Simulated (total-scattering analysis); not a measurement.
# Glassy 18ZrO₂–82SiO₂ (mol %): neighbours and angles

The sample is glassy 18ZrO₂–82SiO₂ (mol %) at 300 K, 66 atoms in a periodic box. The method: ab initio molecular dynamics, DFT, PBE, plane waves, PAW, Langevin thermostat, no spin, fixed volume, run in the unnamed code. The density is 2.67 g/cm³, the mean pressure 2.9 GPa. All curves are averages over 1.7 ps. That is long enough for bond lengths and angles, too short for slow changes of the network. How it was made: atoms packed at random with minimum distances, then run at 3200, 1980 and 1060 K in turn at this level with a cheaper basis. A quench of picoseconds leaves more of the melt's disorder than a real glass has.

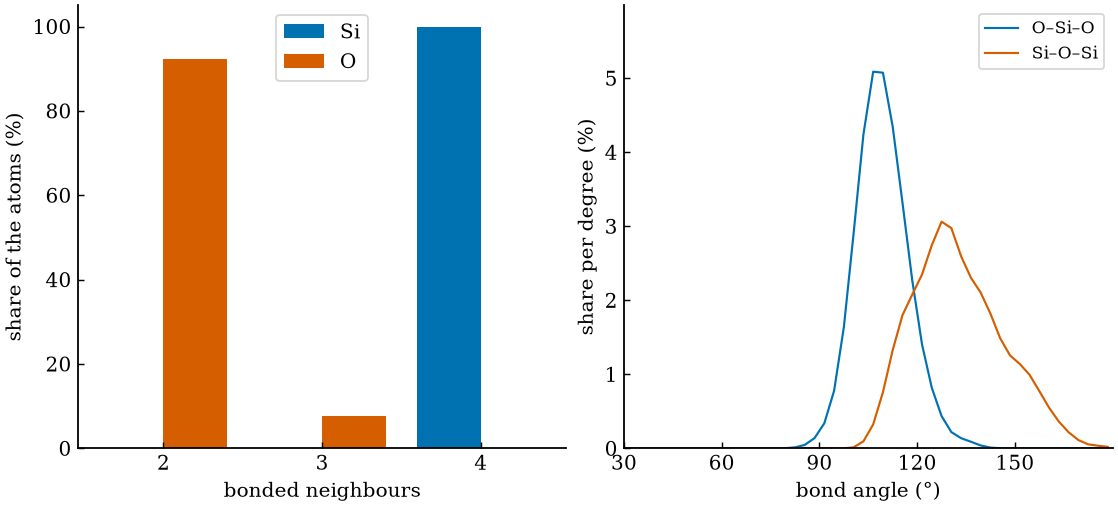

Two atoms count as bonded up to 2.08 Å for Si–O and 2.76 Å for Zr–O, each the first minimum of its pair function. Zr has no bars, having too few atoms. All Si atoms have four neighbours. 92 % of the O atoms have two neighbours (2.08 on average). The O–Si–O angle is most often about 108°, near the 109.5° in a regular tetrahedron. The Si–O–Si angle is most often about 128°, the angle at the corner that two polyhedra share.

Values given without a source come from calculations.

Cost of the run (unnamed code, dynamics of 1500 steps, PBE, Zr2Si9O22, 66 atoms, k-mesh 1×1×1, cutoff 420 eV): 6.2 min of wall time on 1 × NVIDIA GB200 (shared by up to 3 runs) with 16 threads of Arm Neoverse V2, shared host.
